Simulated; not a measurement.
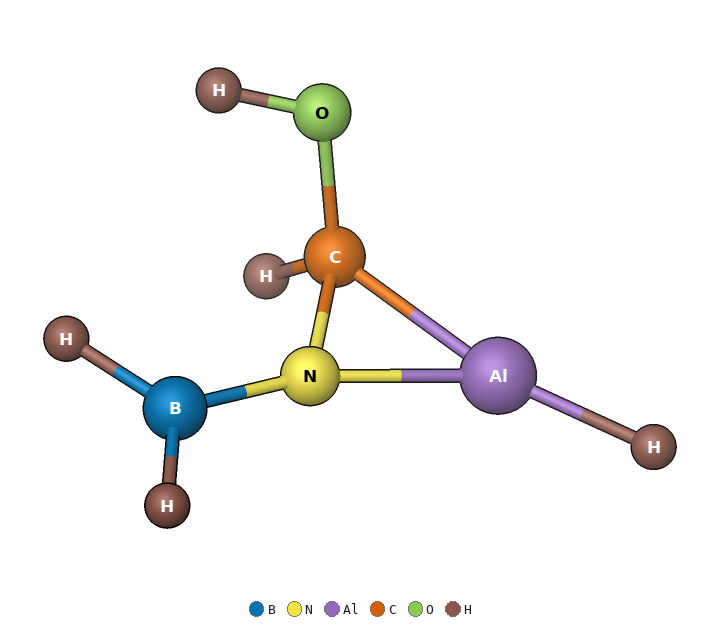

The picture shows the input geometry.

The calculation was set up as follows.

```yaml
crystal:
  periodic: [false, false, false]
  atoms:
    - {symbol: B, position_ang: [0.245453, 1.320551, 0.921842]}
    - {symbol: N, position_ang: [-0.091655, 0.017365, 0.566631]}
    - {symbol: Al, position_ang: [-0.491084, -1.702752, 0.600968]}
    - {symbol: C, position_ang: [-0.343008, -0.465977, -0.852466]}
    - {symbol: O, position_ang: [0.789750, -0.503120, -1.663138]}
    - {symbol: H, position_ang: [0.417287, 1.601401, 2.075931]}
    - {symbol: H, position_ang: [0.358800, 2.164601, 0.067369]}
    - {symbol: H, position_ang: [-0.645102, -2.964883, 1.522569]}
    - {symbol: H, position_ang: [-1.167941, 0.082603, -1.313998]}
    - {symbol: H, position_ang: [1.010500, 0.399211, -1.922808]}
basis:
  gaussian: {orbitals: def2-SVP}
hamiltonian: {xc: {name: r2SCAN}, dispersion: d3bj}
md: {timestep: 1 fs, n_steps: 20, ensemble: nvt_langevin, temperature: 1000, initial_velocities: maxwell_boltzmann, friction: 0.01, seed: 489}
```

Command:

```sh
dft run in.yaml --threads 2 --pin off --events-out ev --progress --plain --max-ram 4352MiB
```

Output (its end):

```
mean field -11916.92483939 eV, -437.9389102656 hartree, gradient 1.8e-5 eV, S^2 0.000000; 1 other end points of the search recorded, 0 dependent functions left out
the calculation of the forces begins
reference -11916.92485148 eV, -437.9389107102 hartree; 22, 22 occupied and 77, 77 virtual orbitals, 1110 factors
md step    20: t =    20.00 fs  T =   451.4 K  F+E_penalty+E_count = -11916.97723210 eV  E_kin = 0.583542 eV  (30 SCF iters, 3 dispersion substeps)
Total energy: -11916.97724420 eV, -437.9408361070 hartree
Atom 0 at     0.265633     1.215604     1.064678 Å, force     0.072517     3.353290     0.575327 eV/Å
Atom 1 at    -0.221475     0.012638     0.590185 Å, force     0.542333    -0.285479    -0.585120 eV/Å
Atom 2 at    -0.486311    -1.727615     0.602396 Å, force    -0.037190    -1.348914    -0.505373 eV/Å
Atom 3 at    -0.266156    -0.599705    -0.917450 Å, force     0.993763     0.700848    -0.256392 eV/Å
Atom 4 at     0.895180    -0.397067    -1.782964 Å, force     0.346422     1.554064     2.909532 eV/Å
Atom 5 at     0.343012     1.664981     2.268016 Å, force    -0.192977    -1.350338    -0.872284 eV/Å
Atom 6 at     0.539115     2.285605     0.373184 Å, force    -0.058233    -1.650228     0.010261 eV/Å
Atom 7 at    -0.705862    -3.220905     1.103916 Å, force     0.052236     0.351482     0.378522 eV/Å
Atom 8 at    -1.140080    -0.174613    -1.413982 Å, force    -0.305598     0.318583    -0.171134 eV/Å
Atom 9 at     1.465908     0.293607    -1.262976 Å, force    -1.413274    -1.643308    -1.483339 eV/Å
Dipole moment:    -0.158190    -0.452210     0.334685 e Å
```

The run converged.

Cost: the calculation behind this (10 atoms in its input) took 72 s (wall time) on 2 threads of Arm Neoverse V1. The host was shared with other jobs. The program was a development build.
